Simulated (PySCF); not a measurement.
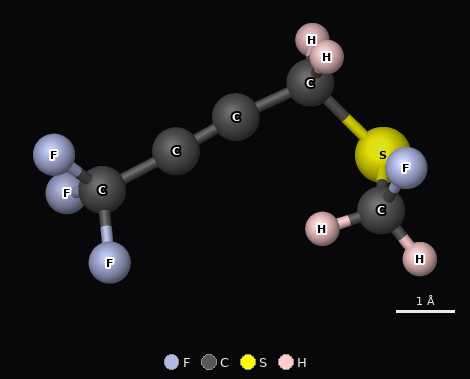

Figure 1. The structure (ball-and-stick view, seen at a tilt).

## Spin–spin coupling calculation, with input and output: C$_{5}$H$_{4}$F$_{4}$S

The run: spin–spin coupling calculation of C$_{5}$H$_{4}$F$_{4}$S, SMILES FCSCC#CC(F)(F)F. Method and program: LC-wPBE/def2-SVPD indirect spin-spin coupling, non-relativistic, gas phase (PySCF 2.14.0).

The run did not end well. The geometry comes from this level: GFN2-xTB.

**Input file**
```
{"job": {"kind": "j", "xc": "LC-wPBE", "basis": "def2-SVPD", "scf": {"max_cycle": 3}}, "charge": 0, "multiplicity": 1}
F      2.893856     1.083728    -0.180363
C      2.310126    -0.060489    -0.631682
S      1.199942     0.274882    -2.024912
C     -0.052592     1.292642    -1.139820
C     -0.789953     0.489561    -0.212030
C     -1.334037    -0.254331     0.558040
C     -2.030713    -1.121568     1.493392
F     -2.493707    -0.449619     2.559062
F     -1.226450    -2.089441     1.966708
F     -3.083462    -1.734035     0.931819
H      1.749322    -0.502201     0.196397
H      3.094503    -0.727691    -0.993819
H     -0.707717     1.693245    -1.913077
H      0.470205     2.104846    -0.631883
```

The first line tells a small driver script what to run in PySCF; the rest is the geometry in Å.

Run on 1 CPU thread, shared host.

Command:
```bash
OMP_NUM_THREADS=1 python <driver script> task.json out
```

**Log**
```
final grid: 135696 points
cycle   1  E = -989.1829028044  dE =  1.873e+00  |g| = 1.118e+00  |ddm| = 7.723e+00
cycle   2  E = -989.2193673963  dE = -3.646e-02  |g| = 1.172e+00  |ddm| = 3.287e+00
cycle   3  E = -989.4351587139  dE = -2.158e-01  |g| = 9.713e-02  |ddm| = 2.161e+00
SCF not converged, last energy = -989.4351587139
```

**Outcome**

```tsv
quantity	value
outcome	not converged
total energy	−989.435159 hartree
HOMO	−10.34 eV
LUMO	1.06 eV
dipole moment	1.81 D
wall time	16 s
peak memory	0.93 GiB
```

**Diagnosis**

Some settings of this run were drawn to be unusual or wrong. The run did not converge. At least one of its steps failed, so the values that rest on that step are not results.

Hardware: one thread of Arm Neoverse V2. The machine was shared with other jobs.
